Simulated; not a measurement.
Read the following structure.

```yaml
crystal:
  lattice:
    - [3.99918, 0.00000, 0.00000]
    - [-1.99959, 3.46339, 0.00000]
    - [0.00000, 0.00000, 9.99531]
  atoms:
    - { symbol: Sn, position: [0.00000, 0.00000, 0.00000] }
    - { symbol: Sn, position: [0.33333, 0.66667, 0.61974] }
    - { symbol: Sn, position: [0.66667, 0.33333, 0.38026] }
    - { symbol: Se, position: [0.33333, 0.66667, 0.19396] }
    - { symbol: Se, position: [0.66667, 0.33333, 0.80604] }
```

Interpret the file: composition, symmetry and coordination.

Answer. The structure is one of Sn₃Se₂. The lattice is primitive hexagonal and the space group P-3m1 (No. 164). The cell comprises 1 formula unit: 3 Sn, 2 Se. The coordination shell of Se holds six Sn in a distorted octahedral arrangement at 2.97 to 3.01 Å. Sn takes two kinds of site: 1a with six Se in a distorted octahedral arrangement at 3.01 Å; 2d with three Se in a trigonal pyramidal arrangement at 2.97 Å. The contacts within bonding distance build Sn3Se2 layers parallel to (001).

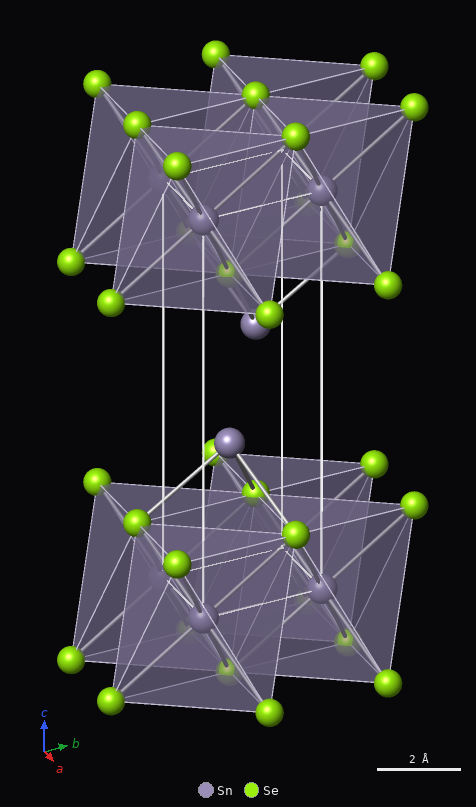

Shown here is a polyhedral view of the crystal, taken slightly off an axis. The edges of the conventional unit cell are marked. A few atoms beyond the faces are included. Colours: tin purple, selenium green.

It derives from a textbook structure type filled with these elements (whether it is the usual form wasn't checked). This is the structure after a relaxation with DFT PBE, scalar-relativistic, plane waves, PAW.

The PBE cell relaxation behind this (5 atoms in its input) took 2.9 min (wall time) on one thread of Intel Xeon Platinum 8488C (Sapphire Rapids), with a peak memory of 0.65 GiB. Launch command: `dft run input.yaml --threads 1 --pin off --max-ram 2560MiB --backend cpu --events-out ev --progress --plain --runs-dir out`. The host was shared, so the time is rough. The program was a development build.
